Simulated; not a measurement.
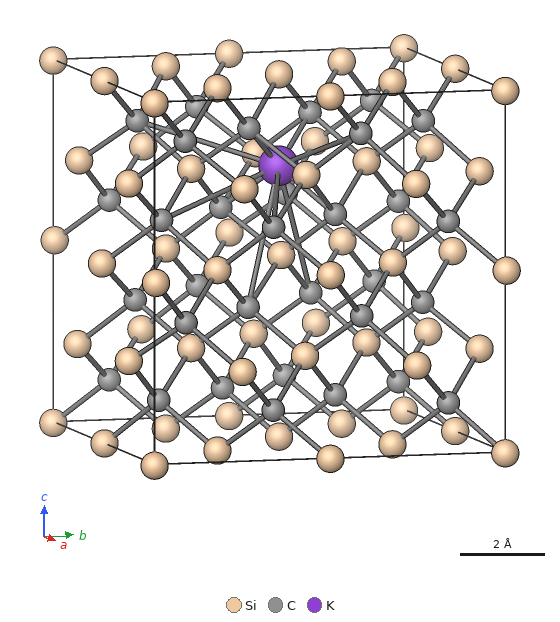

The input geometry (ball-and-stick view of the cell of the calculation, seen slightly off an axis). An atom can appear more than once, as a periodic image.

## Geometry relaxation of KSi32C32 (charge +1) (part 1 of 2)

KSi32C32 (defect cell, 65 atoms in the cell, total charge +1), computed with DFT, PBEsol, PAW, plane waves.

### Input
```yaml
crystal:
  lattice:
    - [8.713706, 0.000000, 0.000000]
    - [0.000000, 8.713706, 0.000000]
    - [0.000000, 0.000000, 8.713706]
  atoms:
    - { symbol: Si, position: [0.000331, 0.000217, 0.996508] }
    - { symbol: Si, position: [0.997962, 0.004741, 0.500276] }
    - { symbol: Si, position: [0.000089, 0.501602, 0.998301] }
    - { symbol: Si, position: [0.998414, 0.503152, 0.504613] }
    - { symbol: Si, position: [0.503151, 0.000912, 0.999188] }
    - { symbol: Si, position: [0.501781, 0.994015, 0.495928] }
    - { symbol: Si, position: [0.500527, 0.499460, 0.000548] }
    - { symbol: Si, position: [0.499398, 0.505662, 0.501332] }
    - { symbol: Si, position: [0.247951, 0.249473, 0.001565] }
    - { symbol: Si, position: [0.252099, 0.248491, 0.498915] }
    - { symbol: Si, position: [0.249763, 0.750615, 0.998106] }
    - { symbol: Si, position: [0.249184, 0.752916, 0.501609] }
    - { symbol: Si, position: [0.747116, 0.252415, 0.999777] }
    - { symbol: Si, position: [0.749389, 0.251766, 0.497946] }
    - { symbol: Si, position: [0.747922, 0.751268, 0.999908] }
    - { symbol: Si, position: [0.751499, 0.751431, 0.502096] }
    - { symbol: Si, position: [0.249920, 0.996901, 0.243726] }
    - { symbol: Si, position: [0.247880, 0.002329, 0.750074] }
    - { symbol: Si, position: [0.251246, 0.499178, 0.255167] }
    - { symbol: Si, position: [0.250638, 0.503864, 0.753165] }
    - { symbol: Si, position: [0.748255, 0.999591, 0.255513] }
    - { symbol: Si, position: [0.748739, 0.999635, 0.745354] }
    - { symbol: Si, position: [0.752710, 0.500786, 0.253273] }
    - { symbol: Si, position: [0.753446, 0.504133, 0.752615] }
    - { symbol: Si, position: [0.000936, 0.251030, 0.246587] }
    - { symbol: Si, position: [0.000324, 0.256355, 0.750668] }
    - { symbol: Si, position: [0.999454, 0.749214, 0.247157] }
    - { symbol: Si, position: [0.994473, 0.747702, 0.747996] }
    - { symbol: Si, position: [0.503092, 0.247942, 0.253775] }
    - { symbol: Si, position: [0.500495, 0.248684, 0.748436] }
    - { symbol: Si, position: [0.496842, 0.749542, 0.251387] }
    - { symbol: Si, position: [0.502509, 0.748719, 0.752319] }
    - { symbol: C, position: [0.123192, 0.124036, 0.125843] }
    - { symbol: C, position: [0.124736, 0.123930, 0.622068] }
    - { symbol: C, position: [0.124537, 0.623429, 0.120973] }
    - { symbol: C, position: [0.123519, 0.628211, 0.622306] }
    - { symbol: C, position: [0.624485, 0.120468, 0.128642] }
    - { symbol: C, position: [0.626234, 0.127965, 0.625324] }
    - { symbol: C, position: [0.620733, 0.624774, 0.125861] }
    - { symbol: C, position: [0.625785, 0.623676, 0.624667] }
    - { symbol: C, position: [0.373315, 0.374935, 0.124407] }
    - { symbol: C, position: [0.371738, 0.370402, 0.623053] }
    - { symbol: C, position: [0.372868, 0.876528, 0.124616] }
    - { symbol: C, position: [0.375452, 0.875820, 0.623023] }
    - { symbol: C, position: [0.877203, 0.374098, 0.122453] }
    - { symbol: C, position: [0.872249, 0.376504, 0.626585] }
    - { symbol: C, position: [0.871898, 0.875153, 0.124844] }
    - { symbol: C, position: [0.876549, 0.873369, 0.626260] }
    - { symbol: C, position: [0.374162, 0.125574, 0.375960] }
    - { symbol: C, position: [0.377623, 0.130313, 0.870607] }
    - { symbol: C, position: [0.376260, 0.625578, 0.378853] }
    - { symbol: C, position: [0.371760, 0.624768, 0.876116] }
    - { symbol: C, position: [0.870547, 0.127430, 0.371136] }
    - { symbol: C, position: [0.874721, 0.124008, 0.872980] }
    - { symbol: C, position: [0.873749, 0.627355, 0.373401] }
    - { symbol: C, position: [0.874758, 0.624590, 0.877486] }
    - { symbol: C, position: [0.121897, 0.375894, 0.377144] }
    - { symbol: C, position: [0.121666, 0.374167, 0.870909] }
    - { symbol: C, position: [0.124405, 0.878894, 0.372316] }
    - { symbol: C, position: [0.126837, 0.871386, 0.871670] }
    - { symbol: C, position: [0.624897, 0.375242, 0.376649] }
    - { symbol: C, position: [0.624901, 0.377682, 0.870340] }
    - { symbol: C, position: [0.621572, 0.874045, 0.373197] }
    - { symbol: C, position: [0.626584, 0.874369, 0.874451] }
    - { symbol: K, position: [0.502715, 0.497368, 0.748816] }
  symmetry: { detect: false }
kpoints:
  mp_grid: { grid: [1, 1, 1], shift: [0.25, 0.25, 0.25] }
hamiltonian:
  xc: pbesol
total_charge: 1
scf:
  occupations: { method: fermi_dirac, width: 0.01 }
relax:
  f_tol: 0.03
  max_steps: 80
  escape_saddle: false
  adjacent_minimum: "off"
output:
  forces: true
  eigenvalues: true
  populations: true
  charged_corrections: { epsilon: 9.7 }
```

Command:
```bash
dft run in.yaml --threads 4 --pin off --max-ram 42750MiB --runs-dir r --events-out ev --progress --plain --backend cuda --devices 0, --max-vram 37GiB
```

### Output
```
Pseudopotentials: kind: paw
Functional definition: PBEsol
  exchange = pbesol_x
  correlation = pbesol_c
Crystal: 65 atoms, lattice volume = 661.620 Å³
Basis set: ecut = 420 eV, 13037 PW (Γ), exchange–correlation on 120×120×120 points (8 copies of the dense FFT grid, shifted against one another)
Bands: 197, of which v1, the nominal top of the filled ones, is band 132 counted from 1 (131 counted from 0)
Symmetry: 1 space group operations
k-points: 1
Non-local potential: Si, projectors of the file, l = 0: 2, l = 1: 2, l = 2: 2
Non-local potential: C, projectors of the file, l = 0: 2, l = 1: 2, l = 2: 1
Non-local potential: K, projectors of the file, l = 0: 3, l = 1: 2, l = 2: 2
PAW form: soft (Blöchl's): semilocal exchange-correlation on the pseudo side does not see the compensation charge
PAW frozen core: Si, regenerated for the run's functional, and the local potential with it (the file was generated under x = pbe(κ = 0.804, μ = 0.2195149727645171), c = pbe(β = 0.06672455060314922))
PAW frozen core: C, regenerated for the run's functional, and the local potential with it (the file was generated under x = pbe(κ = 0.804, μ = 0.2195149727645171), c = pbe(β = 0.06672455060314922))
PAW frozen core: K, regenerated for the run's functional, and the local potential with it (the file was generated under x = pbe(κ = 0.804, μ = 0.2195149727645171), c = pbe(β = 0.06672455060314922))
PAW one-centre angular grid: Si, 110 points (default); XC on 64 Gauss nodes
PAW one-centre angular grid: C, 110 points (default); XC on 64 Gauss nodes
PAW one-centre angular grid: K, 110 points (default); XC on 64 Gauss nodes
Initial density: superposition of atomic densities (neutral atoms scaled as one to the charged cell's electrons: chi_scale 0, normalization atom), corrected by the library's trained network
Initial wavefunctions: pseudopotential atomic-orbital guess
Functional: x = pbesol(κ = 0.804, μ = 0.12345679012345678), c = pbesol(β = 0.046)
SCF iter   1: F=—  HF=-29305.755284 eV  |F-HF|=—  |Δ(HF+E_count)|=         —  Δρ=9.79e-3  dr2=1.02e0  ethr=1.77e-3  ⟨swp⟩=7.0  Hψ=915  notcnv=0  defer=32
preconditioner: auto → Resta (q_TF=auto, 2.341 Å⁻¹)  ε∞=4.8  [insulator: Δε(μ)=2.067 eV  Ē_g=11.940 eV  σ=0.010 eV  W_gap=1.00  n_scr=146 (ndim 8)  ℏωp=23.4 eV  f_vac=0.000  D(μ)=0.00/eV (n_scr^D=0)  ε∞_Penn≈4.8]
SCF iter   2: F=—  HF=-29305.455436 eV  |F-HF|=—  |Δ(HF+E_count)|=   3.00e-1  Δρ=3.55e-3  dr2=1.11e-1  ethr=3.87e-4  ⟨swp⟩=3.0  Hψ=334  notcnv=0  defer=59
SCF iter   3: F=—  HF=-29305.421342 eV  |F-HF|=—  |Δ(HF+E_count)|=   3.41e-2  Δρ=1.20e-3  dr2=8.15e-3  ethr=4.22e-5  ⟨swp⟩=3.0  Hψ=245  notcnv=0  defer=59
SCF iter   4: F=—  HF=-29305.419806 eV  |F-HF|=—  |Δ(HF+E_count)|=   1.54e-3  Δρ=2.30e-4  dr2=5.21e-4  ethr=3.09e-6  ⟨swp⟩=2.0  Hψ=276  notcnv=0  defer=59
SCF iter   5: F=—  HF=-29305.419752 eV  |F-HF|=—  |Δ(HF+E_count)|=   5.37e-5  Δρ=7.17e-5  dr2=4.29e-5  ethr=1.97e-7  ⟨swp⟩=2.0  Hψ=294  notcnv=0  defer=59
SCF iter   6: F=-29305.419750 eV  HF=-29305.419751 eV  |F-HF|=1.21e-6  |Δ(HF+E_count)|=   8.91e-7  Δρ=1.99e-5  dr2=2.89e-6  ethr=8.52e-9  ⟨swp⟩=13.0  Hψ=1115  notcnv=0
SCF 1 converged in 6 iterations: F = -29305.419750 eV  dr2 = 2.89e-6
  greatest PAW one-centre occupation: 0.991 electrons in one spin orbital (limit 2), on the K atom at site 64 (counted from 0), in its partial waves of l = 0
relax step   1: F+E_penalty+E_count = -29305.41974992 eV  Δ(F+E_penalty+E_count) = +0.000e0 eV  max|allowed force component| = 5.333e0 eV/Å  Δτ_max = 0.0000 Å  (6 SCF iters, dr2 threshold 2.25e-5 eV, accepted)
Initial density: handed on by an earlier stage of this run
Initial wavefunctions: those handed on with the density
iter 1 solved again at ethr=4.39e-4 eV; its pass at ethr=3.10e-3 eV (dr2=1.16e0 eV) is discarded
SCF iter   1: F=—  HF=-29310.192227 eV  |F-HF|=—  |Δ(HF+E_count)|=         —  Δρ=1.19e-2  dr2=1.16e0  ethr=4.39e-4  ⟨swp⟩=1.0  Hψ=695  notcnv=0  defer=59
preconditioner: auto → Resta (q_TF=auto, 2.341 Å⁻¹)  ε∞=4.8  [insulator: Δε(μ)=2.255 eV  Ē_g=11.958 eV  σ=0.010 eV  W_gap=1.00  n_scr=146 (ndim 8)  ℏωp=23.4 eV  f_vac=0.000  D(μ)=0.00/eV (n_scr^D=0)  ε∞_Penn≈4.8]
SCF iter   2: F=—  HF=-29309.927536 eV  |F-HF|=—  |Δ(HF+E_count)|=   2.65e-1  Δρ=5.16e-3  dr2=1.62e-1  ethr=4.39e-4  ⟨swp⟩=2.0  Hψ=200  notcnv=0  defer=59
SCF iter   3: F=—  HF=-29309.879958 eV  |F-HF|=—  |Δ(HF+E_count)|=   4.76e-2  Δρ=1.51e-3  dr2=1.19e-2  ethr=6.15e-5  ⟨swp⟩=2.0  Hψ=243  notcnv=0  defer=59
SCF iter   4: F=—  HF=-29309.878894 eV  |F-HF|=—  |Δ(HF+E_count)|=   1.06e-3  Δρ=3.37e-4  dr2=8.97e-4  ethr=4.51e-6  ⟨swp⟩=2.0  Hψ=334  notcnv=0  defer=59
SCF iter   5: F=—  HF=-29309.878764 eV  |F-HF|=—  |Δ(HF+E_count)|=   1.30e-4  Δρ=9.07e-5  dr2=5.01e-5  ethr=3.40e-7  ⟨swp⟩=2.0  Hψ=269  notcnv=0  defer=59
SCF iter   6: F=-29309.878764 eV  HF=-29309.878764 eV  |F-HF|=2.07e-7  |Δ(HF+E_count)|=   3.85e-7  Δρ=2.13e-5  dr2=2.63e-6  ethr=1.90e-8  ⟨swp⟩=12.0  Hψ=1046  notcnv=0
SCF 2 converged in 6 iterations: F = -29309.878764 eV  dr2 = 2.63e-6
relax step   2: F+E_penalty+E_count = -29309.87876368 eV  Δ(F+E_penalty+E_count) = -4.459e0 eV  max|allowed force component| = 2.827e0 eV/Å  Δτ_max = 0.1131 Å  (6 SCF iters, dr2 threshold 1.00e-4 eV, accepted)
iter 1 solved again at ethr=4.23e-4 eV; its pass at ethr=3.10e-3 eV (dr2=1.12e0 eV) is discarded
SCF iter   1: F=—  HF=-29311.771023 eV  |F-HF|=—  |Δ(HF+E_count)|=         —  Δρ=1.08e-2  dr2=1.11e0  ethr=4.23e-4  ⟨swp⟩=1.0  Hψ=695  notcnv=0  defer=59
preconditioner: auto → Resta (q_TF=auto, 2.341 Å⁻¹)  ε∞=4.8  [insulator: Δε(μ)=2.259 eV  Ē_g=11.927 eV  σ=0.010 eV  W_gap=1.00  n_scr=146 (ndim 8)  ℏωp=23.4 eV  f_vac=0.000  D(μ)=0.00/eV (n_scr^D=0)  ε∞_Penn≈4.8]
SCF iter   2: F=—  HF=-29311.500418 eV  |F-HF|=—  |Δ(HF+E_count)|=   2.71e-1  Δρ=4.79e-3  dr2=1.57e-1  ethr=4.20e-4  ⟨swp⟩=2.0  Hψ=210  notcnv=0  defer=59
SCF iter   3: F=—  HF=-29311.453000 eV  |F-HF|=—  |Δ(HF+E_count)|=   4.74e-2  Δρ=1.04e-3  dr2=5.59e-3  ethr=5.96e-5  ⟨swp⟩=3.0  Hψ=246  notcnv=0  defer=59
SCF iter   4: F=—  HF=-29311.453473 eV  |F-HF|=—  |Δ(HF+E_count)|=   4.73e-4  Δρ=2.74e-4  dr2=5.77e-4  ethr=2.12e-6  ⟨swp⟩=2.0  Hψ=311  notcnv=0  defer=59
SCF iter   5: F=-29311.453382 eV  HF=-29311.453396 eV  |F-HF|=1.40e-5  |Δ(HF+E_count)|=   7.70e-5  Δρ=7.84e-5  dr2=4.00e-5  ethr=3.79e-8  ⟨swp⟩=13.0  Hψ=1467  notcnv=0
SCF 3 converged in 5 iterations: F = -29311.453382 eV  dr2 = 4.00e-5
  greatest PAW one-centre occupation: 0.990 electrons in one spin orbital (limit 2), on the K atom at site 64 (counted from 0), in its partial waves of l = 0
relax step   3: F+E_penalty+E_count = -29311.45338203 eV  Δ(F+E_penalty+E_count) = -1.575e0 eV  max|allowed force component| = 4.498e-1 eV/Å  Δτ_max = 0.1389 Å  (5 SCF iters, dr2 threshold 1.00e-4 eV, accepted)
SCF iter   1: F=—  HF=-29311.485484 eV  |F-HF|=—  |Δ(HF+E_count)|=         —  Δρ=1.41e-3  dr2=1.54e-2  ethr=1.16e-4  ⟨swp⟩=3.0  Hψ=379  notcnv=0  defer=59
preconditioner: auto → Resta (q_TF=auto, 2.341 Å⁻¹)  ε∞=4.8  [insulator: Δε(μ)=2.261 eV  Ē_g=11.918 eV  σ=0.010 eV  W_gap=1.00  n_scr=146 (ndim 8)  ℏωp=23.4 eV  f_vac=0.000  D(μ)=0.00/eV (n_scr^D=0)  ε∞_Penn≈4.8]
SCF iter   2: F=—  HF=-29311.481716 eV  |F-HF|=—  |Δ(HF+E_count)|=   3.77e-3  Δρ=6.56e-4  dr2=2.78e-3  ethr=5.83e-6  ⟨swp⟩=2.0  Hψ=255  notcnv=0  defer=59
SCF iter   3: F=—  HF=-29311.480136 eV  |F-HF|=—  |Δ(HF+E_count)|=   1.58e-3  Δρ=1.71e-4  dr2=1.53e-4  ethr=1.05e-6  ⟨swp⟩=2.0  Hψ=224  notcnv=0  defer=59
SCF iter   4: F=-29311.480107 eV  HF=-29311.480111 eV  |F-HF|=4.55e-6  |Δ(HF+E_count)|=   2.46e-5  Δρ=4.10e-5  dr2=1.20e-5  ethr=4.79e-9  ⟨swp⟩=11.0  Hψ=1220  notcnv=0
SCF 4 converged in 4 iterations: F = -29311.480107 eV  dr2 = 1.20e-5
relax step   4: F+E_penalty+E_count = -29311.48010686 eV  Δ(F+E_penalty+E_count) = -2.672e-2 eV  max|allowed force component| = 9.843e-2 eV/Å  Δτ_max = 0.0193 Å  (4 SCF iters, dr2 threshold 1.26e-5 eV, accepted)
SCF iter   1: F=—  HF=-29311.482325 eV  |F-HF|=—  |Δ(HF+E_count)|=         —  Δρ=2.68e-4  dr2=6.44e-4  ethr=1.65e-6  ⟨swp⟩=3.0  Hψ=379  notcnv=0  defer=59
preconditioner: auto → Resta (q_TF=auto, 2.341 Å⁻¹)  ε∞=4.8  [insulator: Δε(μ)=2.261 eV  Ē_g=11.916 eV  σ=0.010 eV  W_gap=1.00  n_scr=146 (ndim 8)  ℏωp=23.4 eV  f_vac=0.000  D(μ)=0.00/eV (n_scr^D=0)  ε∞_Penn≈4.8]
SCF iter   2: F=—  HF=-29311.482163 eV  |F-HF|=—  |Δ(HF+E_count)|=   1.62e-4  Δρ=1.15e-4  dr2=9.25e-5  ethr=2.44e-7  ⟨swp⟩=2.0  Hψ=248  notcnv=0  defer=59
SCF iter   3: F=—  HF=-29311.481345 eV  |F-HF|=—  |Δ(HF+E_count)|=   8.18e-4  Δρ=2.92e-5  dr2=4.86e-6  ethr=3.50e-8  ⟨swp⟩=2.0  Hψ=238  notcnv=0  defer=59
SCF iter   4: F=—  HF=-29311.481344 eV  |F-HF|=—  |Δ(HF+E_count)|=   1.07e-6  Δρ=7.55e-6  dr2=2.93e-7  ethr=1.84e-9  ⟨swp⟩=2.0  Hψ=266  notcnv=0  defer=59
SCF iter   5: F=-29311.481344 eV  HF=-29311.481344 eV  |F-HF|=8.11e-9  |Δ(HF+E_count)|=   2.92e-8  Δρ=1.71e-6  dr2=2.05e-8  ethr=3.79e-11  ⟨swp⟩=10.0  Hψ=898  notcnv=0
SCF 5 converged in 5 iterations: F = -29311.481344 eV  dr2 = 2.05e-8
relax step   5: F+E_penalty+E_count = -29311.48134439 eV  Δ(F+E_penalty+E_count) = -1.238e-3 eV  max|allowed force component| = 1.997e-2 eV/Å  Δτ_max = 0.0035 Å  (5 SCF iters, accepted)
```

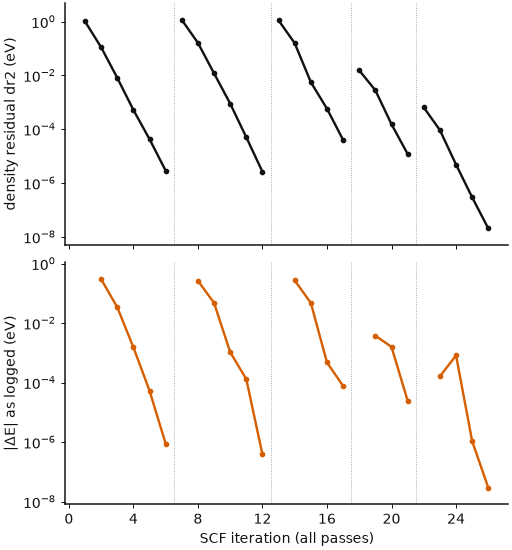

Convergence of the self-consistent field: density residual dr2 and size of the energy change against the SCF iteration. The dotted lines part the SCF passes of the relaxation: geometry steps, rejected trials and re-solves on a re-selected basis. The 5 passes take 4 to 6 iterations each, 26 in all.

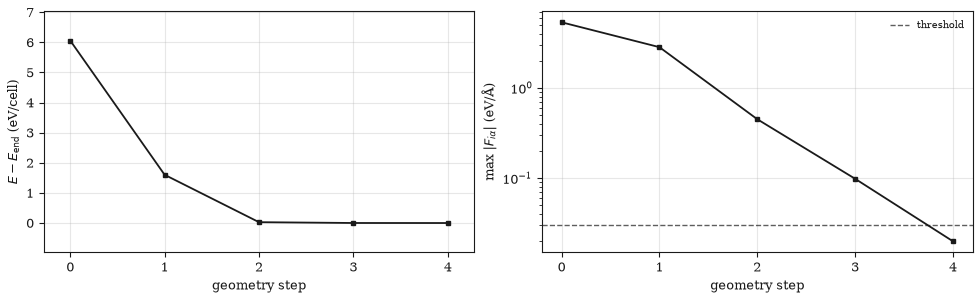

Progress of the relaxation, step by step (the first geometry is step 0 here and step 1 in the log).

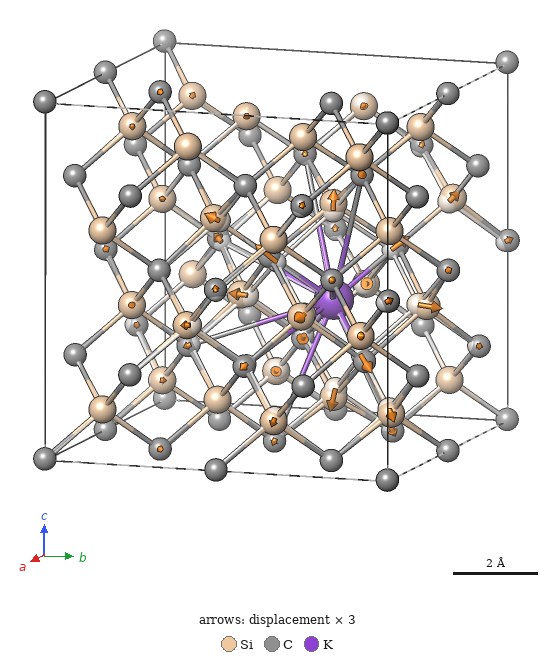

Start (faint) and end (solid) with the displacements as orange arrows, magnified 3 times (ball-and-stick view of the cell of the calculation (origin shifted), seen slightly off an axis). The atom that moves furthest is C62 (0.24 Å). By element the largest moves are C 0.24 Å, Si 0.21 Å, K 0.05 Å. The cell doesn't change. Among the contacts that change: C62–K65 1.828 → 2.086 Å, Si20–C52 1.836 → 2.057 Å, C40–K65 1.879 → 2.086 Å, Si8–C40 1.851 → 2.057 Å. Among the angles that change: C36–Si20–C58 108.4° → 117.7°, C44–Si32–C64 109.1° → 118.1°, C51–Si8–C61 109.9° → 117.7°. The energy falls by 6.062 eV per cell of the calculation in 4 geometry steps. The largest force component goes from 5.3 to 0.02 eV/Å. (Atoms are counted from 1 in the order of the input.)

The PBEsol relaxation behind this (65 atoms in its input) took 4.5 s (wall time) on one NVIDIA H100 GPU, with 4 threads of AMD EPYC 7R13. The host was shared, so the time is rough. The program was a development build.
